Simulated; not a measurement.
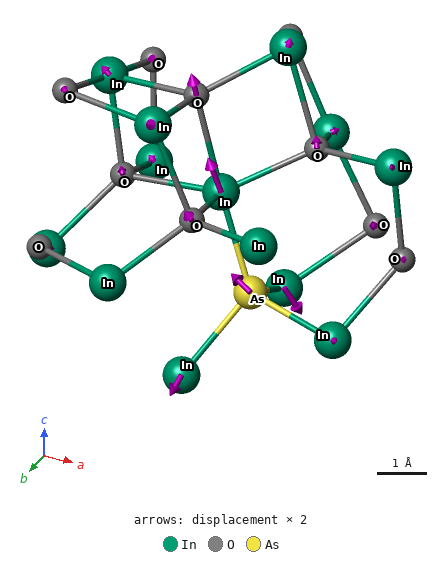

A relaxation of a defect cell of composition In32O46As (cell charge −1). The starting structure is drawn; purple arrows show the displacements, 2 times their true length.

Style: ball-and-stick. Shown: the atoms within 4.2 Å of the atom that moves most (axes of the cell of the calculation (origin shifted)), from a free direction.

The calculation used DFT, PBEsol, PAW, plane waves. (plane-wave cutoff 420 eV; k-point mesh 1 × 1 × 1; mesh shifted by (0.25, 0.25, 0.25); no spin polarisation; atoms relaxed in a fixed cell; force threshold 0.03 eV/Å; at most 80 steps)

### Which element moves most?

Indium: up to 0.42 Å, against 0.31 Å for arsenic.

### What did the optimiser do to the structure, and how much energy did it gain?

The largest move is that of an In atom, 0.42 Å along [−3 −3 2]. By element the largest moves are In 0.42 Å, As 0.31 Å, O 0.26 Å. The cell stays as it was. Some distances before and after: As–In 2.172 → 2.537 Å, As–In 2.218 → 2.502 Å, As–In 2.219 → 2.437 Å, As–In 2.171 → 2.369 Å. Among the angles between lasting bonds that change: In–As–In 100.3° → 118.6°, O–In–As 110.5° → 96.1°, In–As–In 100.8° → 88.6°. The energy falls by 3.959 eV per cell of the calculation in 6 geometry steps. Largest force component: 4.4 eV/Å at the start, 0.018 eV/Å at the end.

Limits of the set-up: the cell is charged, on a uniform background, and energies carry no finite-size correction.

Cost: the PBEsol relaxation behind this (79 atoms in its input) took 6.3 s (wall time) on one NVIDIA GB200 GPU, with 8 threads of Arm Neoverse V2. Launch command: `dft run in.yaml --threads 8 --pin off --max-ram 118750MiB --runs-dir r --events-out ev --progress --plain --backend cuda --devices 0, --max-vram 170GiB`. The host was shared with other jobs. The program was a development build.
